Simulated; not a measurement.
Single-point calculation, with input and output: Rh

- system: Rh (1 atom in the cell)
- method: DFT, PBE, PAW with the program's default frozen-core files, scalar-relativistic, no spin polarisation

Its volume is 0.58 times that of the source entry. It belongs to a series of runs on one base structure; here: volume scaled by 0.585, to set the pressure.

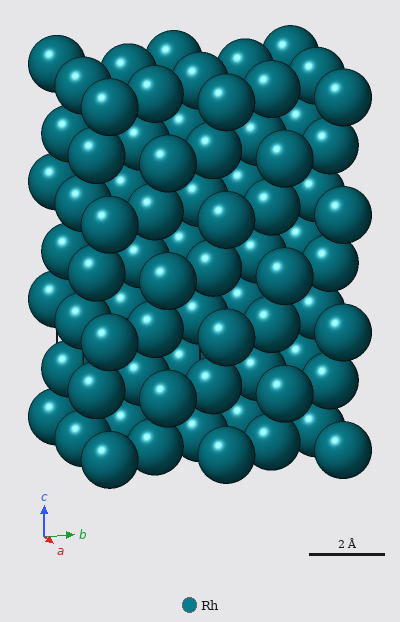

**Figure 1.** The structure as given in the input (spheres-only view of the cell 4 times as large as that of the calculation, set on its symmetry axes, repeated 2 × 2 × 3, seen slightly off an axis). An atom can appear more than once, as a periodic image.

The input:
```yaml
crystal:
  lattice:
    - [0.0, 1.6015714076, 1.6015714076]
    - [1.6015714076, 0.0, 1.6015714076]
    - [1.6015714076, 1.6015714076, 0.0]
  atoms:
    - { symbol: Rh, position: [0.0, 0.0, 0.0] }
kpoints:
  mp_grid: { grid: [20, 20, 20] }
scf:
  occupations: { method: fermi_dirac, width: 0.05 }
hamiltonian:
  xc: pbe
  pseudopotentials: { kind: paw }
output:
  forces: true
  stress: true
  eigenvalues: true
```

Machine: 1 thread of Arm Neoverse V2, 112 GiB of memory available, shared host.

Launch command:
```bash
dft run input.yaml --threads 1 --pin off --max-ram 3584MiB --backend cpu --events-out ev --progress --plain --runs-dir out
```

Log:
```
Engine: dft, aarch64-unknown-linux-gnu
Pseudopotentials: kind: paw
Pseudopotential: Rh, paw, valence charge 17, recommended cutoff 420 eV (normal), Rh.paw
Functional definition: PBE
  parameter kappa = 0.804
  parameter beta = 0.06672455060314922
  exchange = pbe_x(kappa = kappa, mu = beta*pi^2/3)
  correlation = pbe_c(beta = beta)
Crystal: 1 atoms, lattice volume = 8.216 Å³
Basis set: ecut = 420 eV, 169 PW (Γ), exchange–correlation on 32×32×32 points (8 copies of the dense FFT grid, shifted against one another)
Bands: 13, of which v1, the nominal top of the filled ones, is band 9 counted from 1 (8 counted from 0)
Symmetry: 48 space group operations
Space group: Fm-3m (ITA 225), of the structure as read, at distance tolerance 2.0e-5 Å
k-points: 256 of 8000
Non-local potential: Rh, projectors of the file, l = 0: 3, l = 1: 2, l = 2: 2, l = 3: 1
PAW form: soft (Blöchl's): semilocal exchange-correlation on the pseudo side does not see the compensation charge
PAW one-centre angular grid: Rh, 590 points (default); XC on 64 Gauss nodes
Initial density: superposition of atomic densities (neutral atoms: chi_scale 0, normalization atom), corrected by the library's trained network
Initial wavefunctions: pseudopotential atomic-orbital guess
Functional: x = pbe(κ = 0.804, μ = 0.2195149727645171), c = pbe(β = 0.06672455060314922)
SCF iter   1: F=—  HF=-6397.302101 eV  |F-HF|=—  |Δ(HF+E_count)|=         —  Δρ=2.32e-2  dr2=1.27e-2  ethr=1.77e-3  ⟨swp⟩=5.3  Hψ=18878  notcnv=0
preconditioner: auto → none  [metal: Δε(μ)=0.032 eV  Ē_g=20.897 eV  σ=0.050 eV  W_gap=0.15  n_scr=0 (ndim 8)  ℏωp=38.9 eV  f_vac=0.000  D(μ)=0.40/eV (n_scr^D=0)]
SCF iter   2: F=—  HF=-6397.286102 eV  |F-HF|=—  |Δ(HF+E_count)|=   1.60e-2  Δρ=1.04e-2  dr2=2.41e-3  ethr=7.48e-5  ⟨swp⟩=1.5  Hψ=5505  notcnv=0  defer=1
SCF iter   3: F=—  HF=-6397.280539 eV  |F-HF|=—  |Δ(HF+E_count)|=   5.56e-3  Δρ=4.46e-4  dr2=3.97e-6  ethr=1.42e-5  ⟨swp⟩=2.2  Hψ=5531  notcnv=0  defer=1
SCF iter   4: F=—  HF=-6397.280521 eV  |F-HF|=—  |Δ(HF+E_count)|=   1.72e-5  Δρ=2.80e-4  dr2=4.41e-6  ethr=2.33e-8  ⟨swp⟩=2.0  Hψ=5500  notcnv=0  defer=1
SCF iter   5: F=—  HF=-6397.280520 eV  |F-HF|=—  |Δ(HF+E_count)|=   1.63e-6  Δρ=6.66e-5  dr2=1.50e-7  ethr=2.33e-8  ⟨swp⟩=2.6  Hψ=4953  notcnv=0  defer=1
SCF iter   6: F=-6397.280520 eV  HF=-6397.280520 eV  |F-HF|=3.01e-9  |Δ(HF+E_count)|=   1.15e-7  Δρ=7.27e-6  dr2=2.45e-9  ethr=5.88e-10  ⟨swp⟩=5.4  Hψ=14862  notcnv=0
SCF 1 converged in 6 iterations: F = -6397.280520 eV  dr2 = 2.45e-9
  greatest PAW one-centre occupation: 1.001 electrons in one spin orbital (limit 2), on the Rh atom at site 0 (counted from 0), in its partial waves of l = 1
SCF converged after 6 iterations
Free energy (F): -6397.280520 eV
Harris-Foulkes:  -6397.280520 eV  (|F-HF|=3.01e-9)
Internal energy: -6397.276992 eV  (E = F + TS)
E sigma→0 (E₀):  -6397.278756 eV
Entropy (-TS):   -0.003527 eV (-3.527 meV/atom)
Fermi energy:    41.632650 eV
--- Per-component energies (eV) ---
  E_band       = 195.061958
  E_kinetic    = 606.590963
  E_local      = -925.954468  (includes V_loc(G=0)·N_el)
  E_nonlocal   = 363.267080
  E_hartree    = 359.849649
  E_xc         = -231.060641
  E_vxc        = -291.088148  (∫ρ·V_xc dr)
  E_paw        = -3591.662509  (= ΣΔE_a)
  E_vpaw       = -277.452724  (= ΣTr[D̂ρ^β])
  E_aug_tail   = 0.001013  (compensation charges beyond the density's cutoff)
  E_ewald      = -2978.308080
  E_smearing   = -0.003527  (= −TS)
  E_closure    = -0.000000  (closes the sum)
  Σ components = -6397.280520   (vs F -6397.280520, Δ=0.00e0)
--- Forces (eV/Å), atoms counted from 1 ---
  atom   1  Rh    -0.00000000    -0.00000000     0.00000000
  max |Σ_I F_I| component: 1.44e-32 eV/Å
--- Stress (GPa, compression-positive) ---
      515.333264       0.000000      -0.000000
        0.000000     515.333264      -0.000000
        0.000000      -0.000000     515.333264
  P = ⅓ Tr σ = 515.3333 GPa (5153.333 kbar)
--- Band table (eV; the first three rows and the last of 256) ---
  k-point 0: bands = ["-39.9810", "-5.7170", "-5.7170", "-5.7170", "29.9951", "34.8785", "34.8785", "34.8785", "39.4664", "39.4664", "55.1464", "63.5552", "63.5552"]
  k-point 1: bands = ["-39.9600", "-5.8191", "-5.7291", "-5.7291", "30.1721", "34.7766", "34.9607", "34.9607", "39.3981", "39.3981", "55.4717", "62.9542", "63.8544"]
  k-point 2: bands = ["-39.8985", "-6.1119", "-5.7642", "-5.7642", "30.6511", "34.5440", "35.1820", "35.1820", "39.2345", "39.2345", "56.3746", "61.6491", "64.7281"]
  k-point 255: bands = ["-38.7724", "-8.1963", "-8.1963", "-7.1524", "31.1023", "33.9885", "33.9885", "38.6446", "44.0348", "56.4862", "56.4862", "58.6260", "60.5608"]
```

Results in brief:

```tsv
quantity	value
outcome	converged
space group (tolerance 0.01 Å)	Fm-3m (225)
electrons treated	17
free energy	−6397.2805 eV
Fermi energy	41.633 eV
pressure	515.33 GPa
largest force (length of the vector)	under 0.001 eV/Å
wall time	1.8 s
peak memory	0.28 GiB
```

Remarks:

The cell is under a pressure of 515 GPa at this level, so it is not at its equilibrium volume.
